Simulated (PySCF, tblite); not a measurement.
# C7H6O: open-shell or spin-flip excitations

Aim: compute the open-shell or spin-flip excitations of C7H6O (`C#CC1=C(C=C)[C@@H]1O`).

Computed with tblite 0.8.0 and PySCF 2.14.0 and routines of our own; the level stands in each step. Atoms count from 0.

## (1) The system as given

14 atoms, charge 0, multiplicity 1; geometry from: force field or distance geometry start.

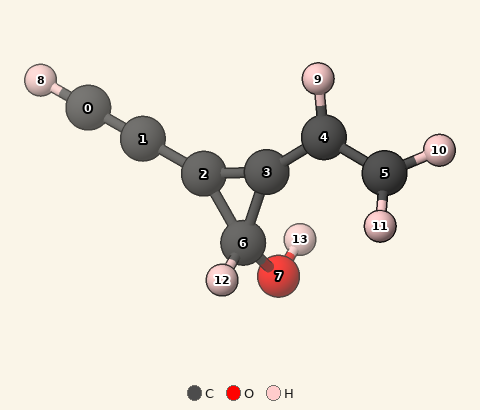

The starting geometry (carbon dark grey, oxygen red, hydrogen pink).

## (2) Relaxing the molecule with GFN2-xTB, one coordinate held

What the job is given:

```
{"job": {"kind": "relax", "xc": "GFN2-xTB", "basis": "xTB"}, "charge": 0, "multiplicity": 1}
C      3.193300     0.189900     1.561300
C      2.178200     0.084800     0.900800
C      1.048900    -0.052400     0.169200
C     -0.191100     0.271700    -0.064200
C     -1.381500     0.937400     0.204700
C     -2.498800     0.770800    -0.527500
C      0.415100    -0.716800    -0.945700
O      0.052700    -2.109800    -0.910000
H      4.079400     0.288900     2.140400
H     -1.388800     1.634800     1.036100
H     -3.472300     0.651500    -0.063400
H     -2.454900     0.746400    -1.607700
H      0.688100    -0.328700    -1.905700
H     -0.255000    -2.376000    -0.030400
```

Started as:

```sh
$ OMP_NUM_THREADS=1 python excited_run.py task.json out
```

One launch serves the whole session: the jobs run in the order shown.

Output:

```text
step      E/eV     max force
  0    -595.50565    2.643
  1    -595.56214    3.251
  2    -595.65128    1.799
  3    -595.65399    2.529
  4    -595.71290    1.119
  5    -595.73874    1.101
  6    -595.76354    1.110
  7    -595.76828    1.105
  8    -595.77099    1.114
  9    -595.77347    1.120
 10    -595.77554    1.125
 11    -595.77697    1.128
 12    -595.77839    1.128
 13    -595.78022    1.126
 14    -595.78217    1.123
 15    -595.78389    1.120
 16    -595.78551    1.117
 17    -595.78717    1.114
 18    -595.78874    1.110
 19    -595.78974    1.107
 20    -595.79023    1.105
 21    -595.79066    1.104
 22    -595.79133    1.105
 23    -595.79211    1.105
 24    -595.79269    1.104
 25    -595.79298    1.104
 26    -595.79318    1.103
 27    -595.79344    1.102
 28    -595.79375    1.101
 29    -595.79403    1.100
 30    -595.79423    1.099
 31    -595.79440    1.100
 32    -595.79458    1.100
 33    -595.79476    1.100
 34    -595.79490    1.101
 35    -595.79501    1.100
 36    -595.79511    1.100
 37    -595.79522    1.100
 38    -595.79533    1.099
 39    -595.79543    1.100
 40    -595.79553    1.101
 41    -595.79563    1.102
 42    -595.79571    1.103
 43    -595.79577    1.104
 44    -595.79585    1.104
 45    -595.79599    1.104
 46    -595.79619    1.103
 47    -595.79641    1.103
 48    -595.79659    1.103
 49    -595.79672    1.104
 50    -595.79683    1.104
 51    -595.79697    1.104
 52    -595.79711    1.105
 53    -595.79723    1.103
 54    -595.79731    1.103
 55    -595.79735    1.102
 56    -595.79738    1.101
 57    -595.79740    1.101
 58    -595.79742    1.102
 59    -595.79747    1.102
 60    -595.79753    1.103
 61    -595.79758    1.102
 62    -595.79762    1.104
 63    -595.79766    1.104
 64    -595.79771    1.104
 65    -595.79777    1.104
 66    -595.79783    1.104
 67    -595.79788    1.104
 68    -595.79790    1.104
 69    -595.79792    1.104
 70    -595.79793    1.103
```

One coordinate is held by a constraint (a dihedral, as typed in the start), so the force along it need not vanish.

Relaxation path: (not every step is listed)

```tsv
step	energy from step 0 (eV)	largest force (eV/Å)
0	0.0000	2.6433
1	-0.0565	3.2506
2	-0.1456	1.7988
3	-0.1483	2.5285
4	-0.2073	1.1189
5	-0.2331	1.1009
6	-0.2579	1.1099
7	-0.2626	1.1045
8	-0.2653	1.1136
13	-0.2746	1.1264
18	-0.2831	1.1105
23	-0.2865	1.1047
28	-0.2881	1.1014
33	-0.2891	1.1002
38	-0.2897	1.0993
43	-0.2901	1.1040
48	-0.2909	1.1025
53	-0.2916	1.1034
58	-0.2918	1.1018
63	-0.2920	1.1036
65	-0.2921	1.1036
66	-0.2922	1.1037
67	-0.2922	1.1038
68	-0.2923	1.1037
69	-0.2923	1.1035
70	-0.2923	1.1034
```

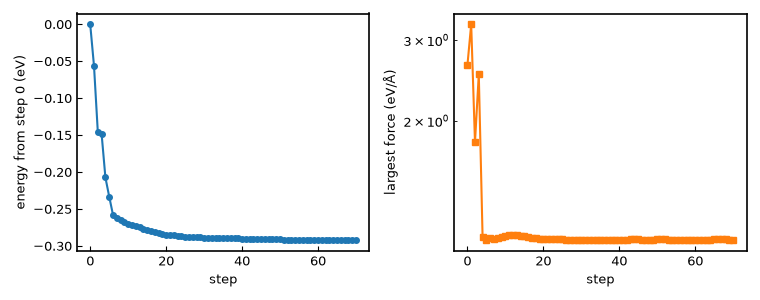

Energy and largest force along the relaxation.

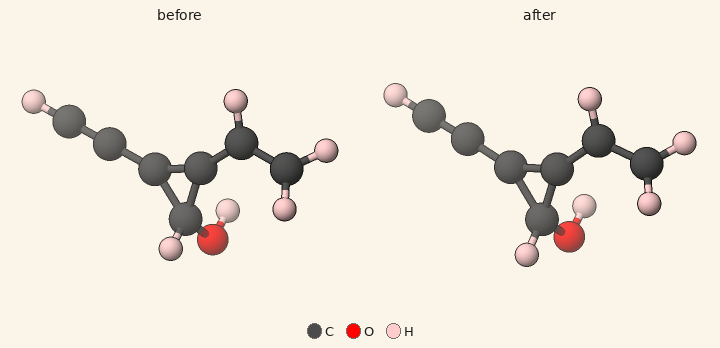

The geometry before (left) and after (right).

Close pairs (by a distance rule), those that changed most:

```tsv
bond	before (Å)	after (Å)	change (Å)
C2–C6	1.444	1.504	+0.059
C6–O7	1.440	1.401	-0.039
C2–C3	1.303	1.339	+0.036
C3–C6	1.457	1.486	+0.029
C1–C2	1.353	1.369	+0.017
C0–H8	1.063	1.048	-0.015
C3–C4	1.390	1.405	+0.014
C6–H12	1.071	1.085	+0.014
```

The final coordinates are the input of the step that follows.

## (3) Open-shell or spin-flip excitations: collinear spin-flip TDA BHandHLYP/def2-SVP

What the job is given:

```
{"job": {"kind": "uabs", "xc": "BHandHLYP", "basis": "def2-SVP", "nstates": 8, "spin_flip": true, "ref_mult": 3}, "charge": 0, "multiplicity": 1}
C      3.154680     0.157630     1.643426
C      2.173857     0.112415     0.941620
C      1.085203     0.020417     0.116338
C     -0.171379     0.349942    -0.206917
C     -1.369271     0.977317     0.172702
C     -2.546428     0.743897    -0.458725
C      0.453346    -0.716313    -1.032161
O      0.077971    -2.062096    -0.935393
H      3.998783     0.216755     2.262271
H     -1.301285     1.682293     0.995890
H     -3.460576     0.588837     0.090269
H     -2.613797     0.699501    -1.533582
H      0.783459    -0.535827    -2.049579
H     -0.251473    -2.242411    -0.047880
```

With the program's defaults for keys left out, this is: collinear spin-flip TDA BHandHLYP/def2-SVP, vertical, gas phase, core orbitals frozen in the response.

Output:

```text
coarse grid: 12408 points
cycle   1  E = -344.6944468486  dE =  1.763e+00  |g| = 4.262e-01  |ddm| = 3.079e+00
cycle   2  E = -344.7133938854  dE = -1.895e-02  |g| = 4.325e-01  |ddm| = 8.019e-01
cycle   3  E = -344.7840304158  dE = -7.064e-02  |g| = 6.649e-02  |ddm| = 4.078e-01
cycle   4  E = -344.7866410322  dE = -2.611e-03  |g| = 4.745e-02  |ddm| = 1.229e-01
cycle   5  E = -344.7882429428  dE = -1.602e-03  |g| = 1.714e-02  |ddm| = 6.630e-02
cycle   6  E = -344.7887900349  dE = -5.471e-04  |g| = 9.740e-03  |ddm| = 3.958e-02
cycle   7  E = -344.7891481700  dE = -3.581e-04  |g| = 6.209e-03  |ddm| = 4.137e-02
cycle   8  E = -344.7893178584  dE = -1.697e-04  |g| = 3.743e-03  |ddm| = 3.184e-02
cycle   9  E = -344.7893988274  dE = -8.097e-05  |g| = 2.409e-03  |ddm| = 2.311e-02
cycle  10  E = -344.7894350538  dE = -3.623e-05  |g| = 1.471e-03  |ddm| = 1.766e-02
cycle  11  E = -344.7894484889  dE = -1.344e-05  |g| = 8.245e-04  |ddm| = 1.147e-02
cycle  12  E = -344.7894518660  dE = -3.377e-06  |g| = 4.364e-04  |ddm| = 5.701e-03
final grid: 121896 points
cycle  13  E = -344.8395357395  dE = -1.885e-05  |g| = 1.443e-03  |ddm| = 1.601e-02
cycle  14  E = -344.8395366574  dE = -9.179e-07  |g| = 1.175e-03  |ddm| = 3.566e-03
cycle  15  E = -344.8395374644  dE = -8.070e-07  |g| = 3.848e-04  |ddm| = 1.556e-03
cycle  16  E = -344.8395376582  dE = -1.938e-07  |g| = 2.484e-04  |ddm| = 6.863e-04
cycle  17  E = -344.8395378301  dE = -1.719e-07  |g| = 1.710e-04  |ddm| = 7.857e-04
cycle  18  E = -344.8395379387  dE = -1.085e-07  |g| = 1.101e-04  |ddm| = 6.820e-04
cycle  19  E = -344.8395380130  dE = -7.436e-08  |g| = 3.756e-05  |ddm| = 9.515e-04
cycle  20  E = -344.8395380192  dE = -6.183e-09  |g| = 2.565e-05  |ddm| = 2.002e-04
cycle  21  E = -344.8395380223  dE = -3.069e-09  |g| = 1.120e-05  |ddm| = 1.625e-04
cycle  22  E = -344.8395380230  dE = -7.176e-10  |g| = 6.040e-06  |ddm| = 8.527e-05
converged SCF energy = -344.8395380230

<S^2> of the reference = 2.0612 (exact 2.0000)

Spin-flip excitations, energies against the reference
state   eV       nm        f      <S^2>   main configurations
  1  -1.3469        -   0.00000   0.134   Ha->Lb 0.89
  2   0.7562    589.5   0.00011   2.134   Ha->L+1b 0.39, H-1a->Lb 0.18, H-2a->Lb 0.17
  3   2.4847    323.6   0.00661   1.013   H-1a->Lb 0.40, H-2a->Lb 0.36
  4   2.7334    303.9   0.21314   0.717   H-1a->Lb 0.34, H-4a->Lb 0.12, Ha->L+3b 0.12, H-2a->Lb 0.10
  5   3.1249    277.3   0.59024   0.468   Ha->L+1b 0.39, H-2a->Lb 0.25, H-4a->Lb 0.22
  6   3.6755    246.9   0.02391   1.096   H-3a->Lb 0.84
  7   4.5296    211.0   0.14925   1.051   Ha->L+2b 0.56, H-4a->Lb 0.24
  8   4.7463    203.5   0.01255   1.178   H-6a->Lb 0.46, Ha->L+3b 0.09
```

Run time: 23 s. Hardware: 1 thread of Arm Neoverse V1, shared host; peak memory 0.54 GiB.

The ⟨S²⟩ below is that of the reference state, of multiplicity 3.

In short:

```tsv
quantity	value
low spin less high spin	-2.103 eV
⟨S²⟩	2.061
```

Löwdin spin populations of the reference state:

C0 0.36; C1 -0.15; C2 0.47; C3 -0.07; C4 0.45; C5 0.89; C6 -0.01; O7 0.01; H8 0.00; H9 0.02; H10 0.01; H11 0.01; H12 0.01; H13 0.00

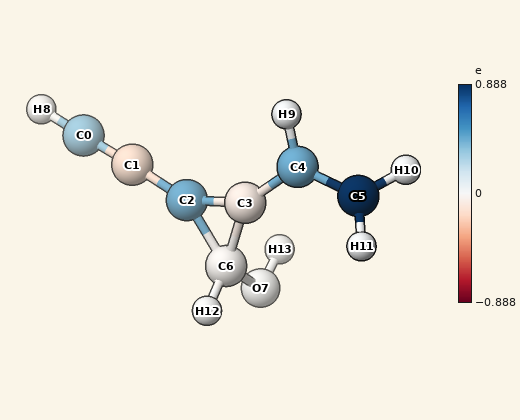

Löwdin spin populations of the reference state, as colours on the atoms.

## (4) Outcome

| quantity | value |
| --- | --- |
| low spin less high spin (step 3, collinear spin-flip TDA BHandHLYP/def2-SVP) | -2.103 eV |

**Reading.** The values above hold for this geometry and these levels alone.
